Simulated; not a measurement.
# How the atoms sit in GaAs

GaAs, hexagonal, space group P6₃mc (No. 186), with a = 3.999 Å and c = 13.126 Å. This is the relaxed structure, by r²SCAN.

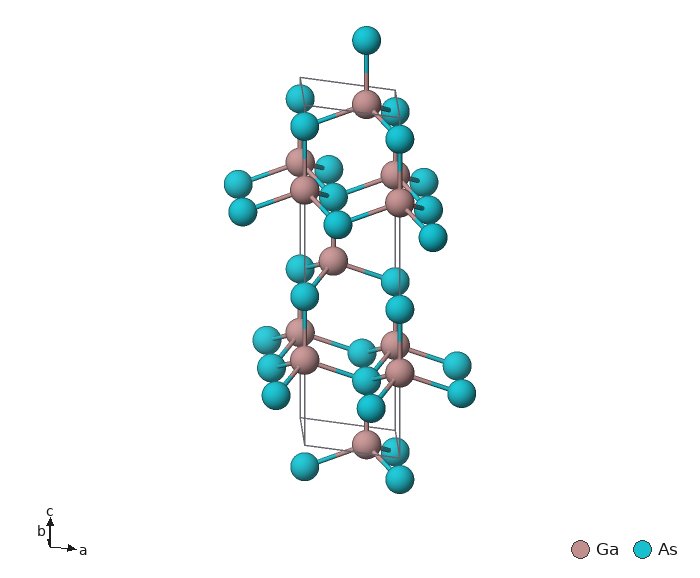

The frame is the conventional cell. Atoms beyond the cell are drawn where they complete the neighbours of those inside.

Each Ga has four As neighbours, 2.45–2.47 Å away, at the corners of a tetrahedron. The GaAs₄ tetrahedra share corners with one another. Each As is bound to four Ga. The bonds link all atoms into one three-dimensional net.

The conventional cell holds 4 formula units in 181.8 Å³, which makes a density of 5.29 g/cm³. This arrangement was built for the calculation; it isn't taken from a measured crystal.

Measured cost: 3.1 min on 4 threads of Intel Xeon at 2.50GHz (Skylake/Cascade Lake), shared host (cell relaxation, r2SCAN, GaAs, 8 atoms, k-mesh 9×9×2, cutoff 500 eV).
